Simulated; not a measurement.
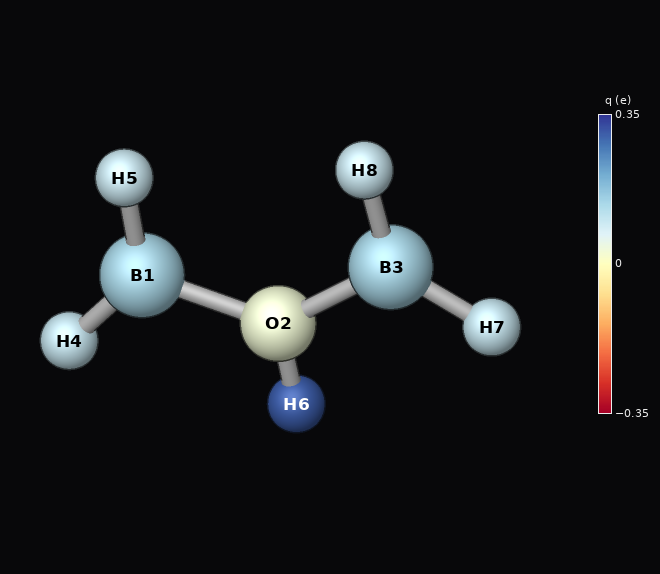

Atoms are coloured by their Mulliken charges. Charge +1, singlet. The geometry was computed by an optimisation with PBE-D4/def2-SVP. No frequency run is at hand to confirm it as a minimum. Method: RKS PBE-D4/def2-SVP.

> Which atom carries the highest charge (most positive or least negative)?

H6 (0.30 e).

> And the lowest?

O2 (0.03 e).

Give the Mulliken charges atom by atom.

| atom | value (e) |
| --- | --- |
| B1 | 0.14 |
| O2 | 0.03 |
| B3 | 0.14 |
| H4 | 0.10 |
| H5 | 0.09 |
| H6 | 0.30 |
| H7 | 0.10 |
| H8 | 0.09 |

Mulliken values depend strongly on the basis set and can even reverse the polarity of a bond.

Run time: the run behind this (8 atoms in its input) took 7.5 s on 2 threads of Arm Neoverse V1. The host was shared, and the program was a development build.
